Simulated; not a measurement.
# Molecular dynamics of BN2H5ClF (part 1 of 5)

BN2H5ClF, computed with RHF/def2-SVP.

It belongs to a series of runs on one base structure; here: dynamics from the highest image of the converged band. Figures and captions count atoms from 1; the log counts them from 0 in places.

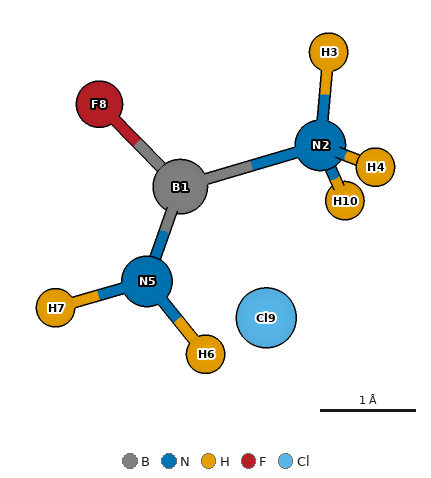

Figure 1. The input geometry (ball-and-stick view, seen at a tilt; atoms are numbered from 1 in the order of the input).

## Input
```yaml
crystal:
  periodic: [false, false, false]
  atoms:
    - { symbol: B, position_ang: [0.031008, 0.066075, 0.101632] }
    - { symbol: "N", position_ang: [-0.014301, 0.053713, 1.643492] }
    - { symbol: H, position_ang: [-0.882077, -0.323082, 1.994392] }
    - { symbol: H, position_ang: [0.766503, -0.407196, 2.083164] }
    - { symbol: "N", position_ang: [1.237324, -0.122592, -0.560749] }
    - { symbol: H, position_ang: [2.088758, 0.231415, -0.174035] }
    - { symbol: H, position_ang: [1.230897, -0.075033, -1.560934] }
    - { symbol: F, position_ang: [-1.14347, -0.103832, -0.459825] }
    - { symbol: Cl, position_ang: [0.053587, 2.741131, 0.793704] }
    - { symbol: H, position_ang: [0.013069, 1.101702, 1.810259] }
basis:
  gaussian: { orbitals: def2-SVP }
hamiltonian:
  xc: hf
md:
  timestep: 0.5
  n_steps: 200
  ensemble: nve
  temperature: 100.0
  initial_velocities: maxwell_boltzmann
  seed: 9532
```

Run on 2 threads of Arm Neoverse V1, 24 GiB of memory available, shared host.

Run as:
```bash
dft run input.yaml --threads 2 --pin off --max-ram 3072MiB --backend cpu --events-out ev --progress --plain --runs-dir out
```

## The program's output
```
Engine: dft, aarch64-unknown-linux-gnu
Functional definition: HF
  exchange = exact_x
  correlation = 0
1066 factors; integrals over basis functions are off by at most 4.8e-4 eV
mean field evaluation 1: about -18914.9487 eV, gradient 3.9e1 eV
mean field evaluation 2: about -18915.1132 eV, gradient 3.9e1 eV
mean field evaluation 4: about -18918.5577 eV, gradient 3.3e0 eV
mean field evaluation 8: about -18918.6028 eV, gradient 1.8e-1 eV
mean field -18918.60289826 eV, -695.2458330214 hartree, gradient 2.7e-5 eV, S^2 0.000000; 0 other end points of the search recorded, 0 dependent functions left out
the calculation of the forces begins
reference -18918.60289826 eV, -695.2458330214 hartree; 25, 25 occupied and 74, 74 virtual orbitals, 1066 factors
md step     0: t =     0.00 fs  T =   100.0 K  F+E_penalty+E_count = -18918.60289826 eV  E_kin = 0.103408 eV  conserved = -18918.49949026 eV  (39 SCF iters)
these checks for a lower state are left out or cut short: starts, cluster_reference, orbital_swaps, neighbouring_geometries, increment
1066 factors; integrals over basis functions are off by at most 5.1e-4 eV
mean field evaluation 16: about -18918.3528 eV, gradient 4.6e-3 eV
mean field -18918.59711421 eV, -695.2456204616 hartree, gradient 1.3e-5 eV, S^2 0.000000; 0 other end points of the search recorded, 0 dependent functions left out
the calculation of the forces begins
reference -18918.59711421 eV, -695.2456204616 hartree; 25, 25 occupied and 74, 74 virtual orbitals, 1066 factors
md step     1: t =     0.50 fs  T =    94.6 K  F+E_penalty+E_count = -18918.59711421 eV  E_kin = 0.097831 eV  conserved = -18918.49928356 eV  (37 SCF iters)
[... from here on the SCF iterations and repeated set-up lines of each step are left out, up to the last step ...]
md step     2: t =     1.00 fs  T =    80.9 K  F+E_penalty+E_count = -18918.58256609 eV  E_kin = 0.083698 eV  conserved = -18918.49886761 eV  (37 SCF iters)
md step     3: t =     1.50 fs  T =    65.0 K  F+E_penalty+E_count = -18918.56560526 eV  E_kin = 0.067167 eV  conserved = -18918.49843789 eV  (38 SCF iters)
md step     4: t =     2.00 fs  T =    52.9 K  F+E_penalty+E_count = -18918.55290426 eV  E_kin = 0.054742 eV  conserved = -18918.49816245 eV  (38 SCF iters)
md step     5: t =     2.50 fs  T =    49.0 K  F+E_penalty+E_count = -18918.54877717 eV  E_kin = 0.050642 eV  conserved = -18918.49813542 eV  (37 SCF iters)
md step     6: t =     3.00 fs  T =    53.5 K  F+E_penalty+E_count = -18918.55365260 eV  E_kin = 0.055291 eV  conserved = -18918.49836114 eV  (37 SCF iters)
md step     7: t =     3.50 fs  T =    63.1 K  F+E_penalty+E_count = -18918.56400251 eV  E_kin = 0.065248 eV  conserved = -18918.49875412 eV  (37 SCF iters)
md step     8: t =     4.00 fs  T =    72.1 K  F+E_penalty+E_count = -18918.57372976 eV  E_kin = 0.074576 eV  conserved = -18918.49915398 eV  (37 SCF iters)
md step     9: t =     4.50 fs  T =    74.8 K  F+E_penalty+E_count = -18918.57672972 eV  E_kin = 0.077361 eV  conserved = -18918.49936882 eV  (37 SCF iters)
md step    10: t =     5.00 fs  T =    68.3 K  F+E_penalty+E_count = -18918.56987766 eV  E_kin = 0.070620 eV  conserved = -18918.49925810 eV  (37 SCF iters)
md step    11: t =     5.50 fs  T =    54.4 K  F+E_penalty+E_count = -18918.55511558 eV  E_kin = 0.056281 eV  conserved = -18918.49883460 eV  (37 SCF iters)
md step    12: t =     6.00 fs  T =    39.5 K  F+E_penalty+E_count = -18918.53912409 eV  E_kin = 0.040815 eV  conserved = -18918.49830919 eV  (37 SCF iters)
md step    13: t =     6.50 fs  T =    31.0 K  F+E_penalty+E_count = -18918.53001592 eV  E_kin = 0.032019 eV  conserved = -18918.49799644 eV  (37 SCF iters)
md step    14: t =     7.00 fs  T =    33.3 K  F+E_penalty+E_count = -18918.53257501 eV  E_kin = 0.034475 eV  conserved = -18918.49810046 eV  (37 SCF iters)
md step    15: t =     7.50 fs  T =    45.1 K  F+E_penalty+E_count = -18918.54520783 eV  E_kin = 0.046651 eV  conserved = -18918.49855653 eV  (37 SCF iters)
md step    16: t =     8.00 fs  T =    59.8 K  F+E_penalty+E_count = -18918.56090873 eV  E_kin = 0.061827 eV  conserved = -18918.49908188 eV  (37 SCF iters)
md step    17: t =     8.50 fs  T =    69.7 K  F+E_penalty+E_count = -18918.57150021 eV  E_kin = 0.072114 eV  conserved = -18918.49938588 eV  (37 SCF iters)
md step    18: t =     9.00 fs  T =    70.3 K  F+E_penalty+E_count = -18918.57208420 eV  E_kin = 0.072740 eV  conserved = -18918.49934433 eV  (37 SCF iters)
md step    19: t =     9.50 fs  T =    61.9 K  F+E_penalty+E_count = -18918.56306374 eV  E_kin = 0.064039 eV  conserved = -18918.49902449 eV  (37 SCF iters)
md step    20: t =    10.00 fs  T =    49.0 K  F+E_penalty+E_count = -18918.54922931 eV  E_kin = 0.050627 eV  conserved = -18918.49860215 eV  (64 SCF iters)
md step    21: t =    10.50 fs  T =    37.5 K  F+E_penalty+E_count = -18918.53708248 eV  E_kin = 0.038821 eV  conserved = -18918.49826155 eV  (37 SCF iters)
md step    22: t =    11.00 fs  T =    32.7 K  F+E_penalty+E_count = -18918.53193300 eV  E_kin = 0.033803 eV  conserved = -18918.49813041 eV  (37 SCF iters)
md step    23: t =    11.50 fs  T =    36.3 K  F+E_penalty+E_count = -18918.53583866 eV  E_kin = 0.037586 eV  conserved = -18918.49825312 eV  (37 SCF iters)
md step    24: t =    12.00 fs  T =    46.7 K  F+E_penalty+E_count = -18918.54687893 eV  E_kin = 0.048294 eV  conserved = -18918.49858519 eV  (37 SCF iters)
md step    25: t =    12.50 fs  T =    58.9 K  F+E_penalty+E_count = -18918.55987832 eV  E_kin = 0.060878 eV  conserved = -18918.49900035 eV  (38 SCF iters)
md step    26: t =    13.00 fs  T =    66.8 K  F+E_penalty+E_count = -18918.56844154 eV  E_kin = 0.069124 eV  conserved = -18918.49931727 eV  (38 SCF iters)
md step    27: t =    13.50 fs  T =    66.2 K  F+E_penalty+E_count = -18918.56781467 eV  E_kin = 0.068453 eV  conserved = -18918.49936202 eV  (38 SCF iters)
md step    28: t =    14.00 fs  T =    56.5 K  F+E_penalty+E_count = -18918.55753899 eV  E_kin = 0.058474 eV  conserved = -18918.49906515 eV  (37 SCF iters)
md step    29: t =    14.50 fs  T =    42.4 K  F+E_penalty+E_count = -18918.54239764 eV  E_kin = 0.043852 eV  conserved = -18918.49854606 eV  (37 SCF iters)
md step    30: t =    15.00 fs  T =    31.3 K  F+E_penalty+E_count = -18918.53046703 eV  E_kin = 0.032375 eV  conserved = -18918.49809184 eV  (37 SCF iters)
md step    31: t =    15.50 fs  T =    29.7 K  F+E_penalty+E_count = -18918.52871602 eV  E_kin = 0.030729 eV  conserved = -18918.49798746 eV  (37 SCF iters)
md step    32: t =    16.00 fs  T =    39.1 K  F+E_penalty+E_count = -18918.53873425 eV  E_kin = 0.040430 eV  conserved = -18918.49830438 eV  (38 SCF iters)
md step    33: t =    16.50 fs  T =    55.0 K  F+E_penalty+E_count = -18918.55567042 eV  E_kin = 0.056827 eV  conserved = -18918.49884364 eV  (37 SCF iters)
md step    34: t =    17.00 fs  T =    69.5 K  F+E_penalty+E_count = -18918.57120280 eV  E_kin = 0.071913 eV  conserved = -18918.49929029 eV  (37 SCF iters)
md step    35: t =    17.50 fs  T =    76.3 K  F+E_penalty+E_count = -18918.57830613 eV  E_kin = 0.078879 eV  conserved = -18918.49942681 eV  (37 SCF iters)
md step    36: t =    18.00 fs  T =    72.9 K  F+E_penalty+E_count = -18918.57465287 eV  E_kin = 0.075421 eV  conserved = -18918.49923208 eV  (37 SCF iters)
md step    37: t =    18.50 fs  T =    62.1 K  F+E_penalty+E_count = -18918.56306944 eV  E_kin = 0.064230 eV  conserved = -18918.49883970 eV  (37 SCF iters)
md step    38: t =    19.00 fs  T =    49.4 K  F+E_penalty+E_count = -18918.54955604 eV  E_kin = 0.051118 eV  conserved = -18918.49843840 eV  (37 SCF iters)
md step    39: t =    19.50 fs  T =    40.8 K  F+E_penalty+E_count = -18918.54035093 eV  E_kin = 0.042162 eV  conserved = -18918.49818907 eV  (37 SCF iters)
md step    40: t =    20.00 fs  T =    39.8 K  F+E_penalty+E_count = -18918.53936051 eV  E_kin = 0.041179 eV  conserved = -18918.49818137 eV  (37 SCF iters)
md step    41: t =    20.50 fs  T =    46.7 K  F+E_penalty+E_count = -18918.54670693 eV  E_kin = 0.048289 eV  conserved = -18918.49841786 eV  (37 SCF iters)
md step    42: t =    21.00 fs  T =    57.9 K  F+E_penalty+E_count = -18918.55869047 eV  E_kin = 0.059878 eV  conserved = -18918.49881282 eV  (37 SCF iters)
md step    43: t =    21.50 fs  T =    67.7 K  F+E_penalty+E_count = -18918.56918634 eV  E_kin = 0.069981 eV  conserved = -18918.49920545 eV  (37 SCF iters)
md step    44: t =    22.00 fs  T =    70.4 K  F+E_penalty+E_count = -18918.57221186 eV  E_kin = 0.072808 eV  conserved = -18918.49940383 eV  (37 SCF iters)
md step    45: t =    22.50 fs  T =    63.5 K  F+E_penalty+E_count = -18918.56490690 eV  E_kin = 0.065636 eV  conserved = -18918.49927105 eV  (37 SCF iters)
md step    46: t =    23.00 fs  T =    49.1 K  F+E_penalty+E_count = -18918.54955580 eV  E_kin = 0.050726 eV  conserved = -18918.49882948 eV  (37 SCF iters)
md step    47: t =    23.50 fs  T =    33.7 K  F+E_penalty+E_count = -18918.53310744 eV  E_kin = 0.034806 eV  conserved = -18918.49830149 eV  (37 SCF iters)
md step    48: t =    24.00 fs  T =    24.9 K  F+E_penalty+E_count = -18918.52370551 eV  E_kin = 0.025703 eV  conserved = -18918.49800238 eV  (37 SCF iters)
md step    49: t =    24.50 fs  T =    26.9 K  F+E_penalty+E_count = -18918.52592905 eV  E_kin = 0.027809 eV  conserved = -18918.49812026 eV  (37 SCF iters)
md step    50: t =    25.00 fs  T =    38.1 K  F+E_penalty+E_count = -18918.53798139 eV  E_kin = 0.039410 eV  conserved = -18918.49857099 eV  (37 SCF iters)
md step    51: t =    25.50 fs  T =    52.1 K  F+E_penalty+E_count = -18918.55293624 eV  E_kin = 0.053867 eV  conserved = -18918.49906881 eV  (37 SCF iters)
md step    52: t =    26.00 fs  T =    61.6 K  F+E_penalty+E_count = -18918.56302713 eV  E_kin = 0.063689 eV  conserved = -18918.49933832 eV  (37 SCF iters)
md step    53: t =    26.50 fs  T =    62.5 K  F+E_penalty+E_count = -18918.56388118 eV  E_kin = 0.064608 eV  conserved = -18918.49927361 eV  (37 SCF iters)
md step    54: t =    27.00 fs  T =    55.4 K  F+E_penalty+E_count = -18918.55626360 eV  E_kin = 0.057312 eV  conserved = -18918.49895120 eV  (37 SCF iters)
md step    55: t =    27.50 fs  T =    44.9 K  F+E_penalty+E_count = -18918.54501527 eV  E_kin = 0.046470 eV  conserved = -18918.49854523 eV  (62 SCF iters)
md step    56: t =    28.00 fs  T =    36.9 K  F+E_penalty+E_count = -18918.53639089 eV  E_kin = 0.038158 eV  conserved = -18918.49823244 eV  (37 SCF iters)
md step    57: t =    28.50 fs  T =    35.9 K  F+E_penalty+E_count = -18918.53526502 eV  E_kin = 0.037133 eV  conserved = -18918.49813235 eV  (37 SCF iters)
md step    58: t =    29.00 fs  T =    43.4 K  F+E_penalty+E_count = -18918.54320291 eV  E_kin = 0.044921 eV  conserved = -18918.49828221 eV  (37 SCF iters)
md step    59: t =    29.50 fs  T =    57.3 K  F+E_penalty+E_count = -18918.55785290 eV  E_kin = 0.059222 eV  conserved = -18918.49863134 eV  (37 SCF iters)
md step    60: t =    30.00 fs  T =    72.3 K  F+E_penalty+E_count = -18918.57376928 eV  E_kin = 0.074721 eV  conserved = -18918.49904870 eV  (38 SCF iters)
md step    61: t =    30.50 fs  T =    82.4 K  F+E_penalty+E_count = -18918.58451944 eV  E_kin = 0.085168 eV  conserved = -18918.49935171 eV  (37 SCF iters)
md step    62: t =    31.00 fs  T =    83.3 K  F+E_penalty+E_count = -18918.58555328 eV  E_kin = 0.086180 eV  conserved = -18918.49937320 eV  (37 SCF iters)
md step    63: t =    31.50 fs  T =    75.1 K  F+E_penalty+E_count = -18918.57673914 eV  E_kin = 0.077678 eV  conserved = -18918.49906113 eV  (37 SCF iters)
md step    64: t =    32.00 fs  T =    62.4 K  F+E_penalty+E_count = -18918.56304658 eV  E_kin = 0.064493 eV  conserved = -18918.49855323 eV  (37 SCF iters)
md step    65: t =    32.50 fs  T =    52.4 K  F+E_penalty+E_count = -18918.55233730 eV  E_kin = 0.054200 eV  conserved = -18918.49813690 eV  (37 SCF iters)
md step    66: t =    33.00 fs  T =    51.2 K  F+E_penalty+E_count = -18918.55098921 eV  E_kin = 0.052921 eV  conserved = -18918.49806829 eV  (37 SCF iters)
md step    67: t =    33.50 fs  T =    59.6 K  F+E_penalty+E_count = -18918.56005921 eV  E_kin = 0.061676 eV  conserved = -18918.49838306 eV  (37 SCF iters)
md step    68: t =    34.00 fs  T =    73.4 K  F+E_penalty+E_count = -18918.57474444 eV  E_kin = 0.075871 eV  conserved = -18918.49887392 eV  (37 SCF iters)
md step    69: t =    34.50 fs  T =    85.3 K  F+E_penalty+E_count = -18918.58747334 eV  E_kin = 0.088221 eV  conserved = -18918.49925262 eV  (37 SCF iters)
md step    70: t =    35.00 fs  T =    89.9 K  F+E_penalty+E_count = -18918.59228200 eV  E_kin = 0.092944 eV  conserved = -18918.49933758 eV  (38 SCF iters)
md step    71: t =    35.50 fs  T =    85.6 K  F+E_penalty+E_count = -18918.58766992 eV  E_kin = 0.088542 eV  conserved = -18918.49912768 eV  (38 SCF iters)
md step    72: t =    36.00 fs  T =    75.4 K  F+E_penalty+E_count = -18918.57673448 eV  E_kin = 0.077979 eV  conserved = -18918.49875533 eV  (37 SCF iters)
md step    73: t =    36.50 fs  T =    64.6 K  F+E_penalty+E_count = -18918.56519035 eV  E_kin = 0.066795 eV  conserved = -18918.49839550 eV  (37 SCF iters)
md step    74: t =    37.00 fs  T =    58.5 K  F+E_penalty+E_count = -18918.55863912 eV  E_kin = 0.060447 eV  conserved = -18918.49819227 eV  (37 SCF iters)
md step    75: t =    37.50 fs  T =    60.0 K  F+E_penalty+E_count = -18918.56026524 eV  E_kin = 0.062045 eV  conserved = -18918.49822073 eV  (37 SCF iters)
md step    76: t =    38.00 fs  T =    68.8 K  F+E_penalty+E_count = -18918.56961902 eV  E_kin = 0.071145 eV  conserved = -18918.49847369 eV  (37 SCF iters)
md step    77: t =    38.50 fs  T =    81.1 K  F+E_penalty+E_count = -18918.58273813 eV  E_kin = 0.083877 eV  conserved = -18918.49886161 eV  (37 SCF iters)
md step    78: t =    39.00 fs  T =    91.3 K  F+E_penalty+E_count = -18918.59360200 eV  E_kin = 0.094374 eV  conserved = -18918.49922764 eV  (37 SCF iters)
md step    79: t =    39.50 fs  T =    94.0 K  F+E_penalty+E_count = -18918.59663141 eV  E_kin = 0.097239 eV  conserved = -18918.49939239 eV  (37 SCF iters)
md step    80: t =    40.00 fs  T =    87.3 K  F+E_penalty+E_count = -18918.58946505 eV  E_kin = 0.090227 eV  conserved = -18918.49923817 eV  (37 SCF iters)
md step    81: t =    40.50 fs  T =    73.4 K  F+E_penalty+E_count = -18918.57468316 eV  E_kin = 0.075879 eV  conserved = -18918.49880464 eV  (37 SCF iters)
md step    82: t =    41.00 fs  T =    58.8 K  F+E_penalty+E_count = -18918.55908200 eV  E_kin = 0.060768 eV  conserved = -18918.49831370 eV  (37 SCF iters)
md step    83: t =    41.50 fs  T =    50.5 K  F+E_penalty+E_count = -18918.55023071 eV  E_kin = 0.052175 eV  conserved = -18918.49805569 eV  (37 SCF iters)
md step    84: t =    42.00 fs  T =    52.1 K  F+E_penalty+E_count = -18918.55208522 eV  E_kin = 0.053897 eV  conserved = -18918.49818772 eV  (38 SCF iters)
md step    85: t =    42.50 fs  T =    61.9 K  F+E_penalty+E_count = -18918.56263687 eV  E_kin = 0.064022 eV  conserved = -18918.49861532 eV  (37 SCF iters)
md step    86: t =    43.00 fs  T =    73.7 K  F+E_penalty+E_count = -18918.57531411 eV  E_kin = 0.076244 eV  conserved = -18918.49907001 eV  (37 SCF iters)
md step    87: t =    43.50 fs  T =    81.0 K  F+E_penalty+E_count = -18918.58302011 eV  E_kin = 0.083717 eV  conserved = -18918.49930281 eV  (37 SCF iters)
md step    88: t =    44.00 fs  T =    80.0 K  F+E_penalty+E_count = -18918.58197198 eV  E_kin = 0.082749 eV  conserved = -18918.49922260 eV  (37 SCF iters)
md step    89: t =    44.50 fs  T =    71.9 K  F+E_penalty+E_count = -18918.57320649 eV  E_kin = 0.074301 eV  conserved = -18918.49890538 eV  (63 SCF iters)
md step    90: t =    45.00 fs  T =    60.9 K  F+E_penalty+E_count = -18918.56150753 eV  E_kin = 0.062991 eV  conserved = -18918.49851677 eV  (37 SCF iters)
md step    91: t =    45.50 fs  T =    52.8 K  F+E_penalty+E_count = -18918.55286913 eV  E_kin = 0.054645 eV  conserved = -18918.49822384 eV  (37 SCF iters)
md step    92: t =    46.00 fs  T =    51.9 K  F+E_penalty+E_count = -18918.55185684 eV  E_kin = 0.053719 eV  conserved = -18918.49813828 eV  (37 SCF iters)
md step    93: t =    46.50 fs  T =    59.5 K  F+E_penalty+E_count = -18918.55980775 eV  E_kin = 0.061515 eV  conserved = -18918.49829263 eV  (37 SCF iters)
md step    94: t =    47.00 fs  T =    73.2 K  F+E_penalty+E_count = -18918.57430197 eV  E_kin = 0.075667 eV  conserved = -18918.49863537 eV  (37 SCF iters)
md step    95: t =    47.50 fs  T =    88.0 K  F+E_penalty+E_count = -18918.59000318 eV  E_kin = 0.090965 eV  conserved = -18918.49903821 eV  (37 SCF iters)
md step    96: t =    48.00 fs  T =    98.1 K  F+E_penalty+E_count = -18918.60072200 eV  E_kin = 0.101397 eV  conserved = -18918.49932473 eV  (37 SCF iters)
md step    97: t =    48.50 fs  T =    99.5 K  F+E_penalty+E_count = -18918.60218479 eV  E_kin = 0.102848 eV  conserved = -18918.49933645 eV  (38 SCF iters)
md step    98: t =    49.00 fs  T =    92.3 K  F+E_penalty+E_count = -18918.59442756 eV  E_kin = 0.095397 eV  conserved = -18918.49903035 eV  (38 SCF iters)
md step    99: t =    49.50 fs  T =    81.0 K  F+E_penalty+E_count = -18918.58233644 eV  E_kin = 0.083788 eV  conserved = -18918.49854854 eV  (37 SCF iters)
md step   100: t =    50.00 fs  T =    72.7 K  F+E_penalty+E_count = -18918.57337650 eV  E_kin = 0.075205 eV  conserved = -18918.49817171 eV  (37 SCF iters)
md step   101: t =    50.50 fs  T =    72.7 K  F+E_penalty+E_count = -18918.57331678 eV  E_kin = 0.075177 eV  conserved = -18918.49813948 eV  (37 SCF iters)
md step   102: t =    51.00 fs  T =    81.4 K  F+E_penalty+E_count = -18918.58264343 eV  E_kin = 0.084174 eV  conserved = -18918.49846991 eV  (37 SCF iters)
md step   103: t =    51.50 fs  T =    94.1 K  F+E_penalty+E_count = -18918.59628870 eV  E_kin = 0.097341 eV  conserved = -18918.49894782 eV  (38 SCF iters)
md step   104: t =    52.00 fs  T =   104.0 K  F+E_penalty+E_count = -18918.60684970 eV  E_kin = 0.107560 eV  conserved = -18918.49929001 eV  (38 SCF iters)
md step   105: t =    52.50 fs  T =   106.0 K  F+E_penalty+E_count = -18918.60889553 eV  E_kin = 0.109566 eV  conserved = -18918.49932910 eV  (38 SCF iters)
md step   106: t =    53.00 fs  T =    99.2 K  F+E_penalty+E_count = -18918.60161141 eV  E_kin = 0.102532 eV  conserved = -18918.49907974 eV  (37 SCF iters)
md step   107: t =    53.50 fs  T =    87.0 K  F+E_penalty+E_count = -18918.58868837 eV  E_kin = 0.090003 eV  conserved = -18918.49868582 eV  (37 SCF iters)
md step   108: t =    54.00 fs  T =    75.3 K  F+E_penalty+E_count = -18918.57616201 eV  E_kin = 0.077836 eV  conserved = -18918.49832572 eV  (37 SCF iters)
md step   109: t =    54.50 fs  T =    69.1 K  F+E_penalty+E_count = -18918.56962494 eV  E_kin = 0.071486 eV  conserved = -18918.49813892 eV  (37 SCF iters)
md step   110: t =    55.00 fs  T =    71.4 K  F+E_penalty+E_count = -18918.57199445 eV  E_kin = 0.073804 eV  conserved = -18918.49819015 eV  (37 SCF iters)
md step   111: t =    55.50 fs  T =    81.2 K  F+E_penalty+E_count = -18918.58245992 eV  E_kin = 0.084000 eV  conserved = -18918.49845962 eV  (38 SCF iters)
md step   112: t =    56.00 fs  T =    94.7 K  F+E_penalty+E_count = -18918.59680487 eV  E_kin = 0.097958 eV  conserved = -18918.49884653 eV  (38 SCF iters)
md step   113: t =    56.50 fs  T =   106.2 K  F+E_penalty+E_count = -18918.60904001 eV  E_kin = 0.109852 eV  conserved = -18918.49918764 eV  (38 SCF iters)
```

Time and hardware: the run behind this (10 atoms in its input) took 3.6 min on 2 threads of Arm Neoverse V1. The machine was shared, so the time is rough. The program was a development build.
